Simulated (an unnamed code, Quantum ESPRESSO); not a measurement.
# AlP, zinc blende or diamond type, strained in the (001) plane: the gap on the mesh at a withheld member of a series

Method. Quantum ESPRESSO 7.5, PBE, GBRV ultrasoft. The cubic cell is relaxed first; each member is held at its strain in the plane while the axis along [001] relaxes. pwcond (ikind = 0) gives the complex bands along [001] at three points across. Fixed occupations. The series steps biaxial strain in the plane.

| biaxial strain in the plane | gap on the mesh (eV) |
| --- | --- |
| -4 % | 1.272 |
| -3 % | 1.367 |
| -2 % | 1.459 |
| -1 % | 1.548 |
| 0 % | 1.621 |
| 2 % | 1.414 |
| 3 % | 1.320 |
| 4 % | 1.231 |

To predict: What is the gap on the mesh at 1 %?

**Fit.** The rows at 0 % and 2 % give a slope of (1.414 − (1.621))/(2 − (0)) = −0.1035, so a straight line gives 1.518 eV. A parabola through these and the row at -1 % gives 1.576 eV.

**The withheld run.** 1.515 eV. The line misses by +0.003 and the parabola by +0.061 eV. The line does better here.

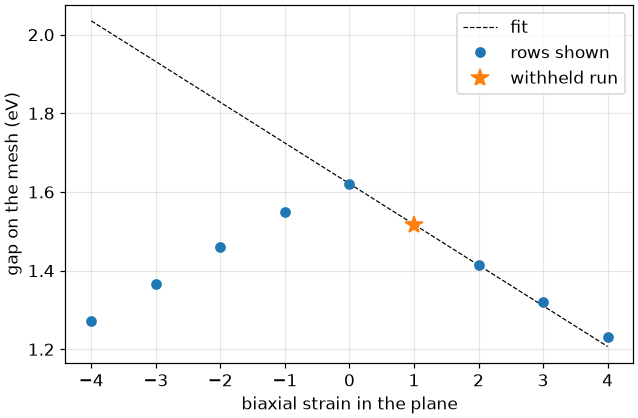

The rows shown, the fit and the withheld run.

Caveats: Atoms keep their symmetric sites, so polar or tilted distortions are left out; semilocal gaps and decay constants are too small; no spin-orbit coupling; three points across.

Measured cost of this study's runs, whether or not they are used above (PBE, AlP, 4 atoms), all on 4 MPI ranks of Intel Xeon Platinum 8488C (Sapphire Rapids), shared host:

| program | run | k-mesh | cutoff | runs | wall time |
| --- | --- | --- | --- | --- | --- |
| Quantum ESPRESSO's pw.x | cell relaxation | 6×6×6 | 50 Ry | 9 | 14 to 38 s each |
| Quantum ESPRESSO's pw.x | SCF | 6×6×6 | 40 Ry | 9 | 5 to 5.5 s each |
| Quantum ESPRESSO's pwcond.x | complex bands | – | – | 8 | 85 s to 1.9 min each |

Each time is that of one step. Some steps read the files of earlier runs, which need not all be listed here.
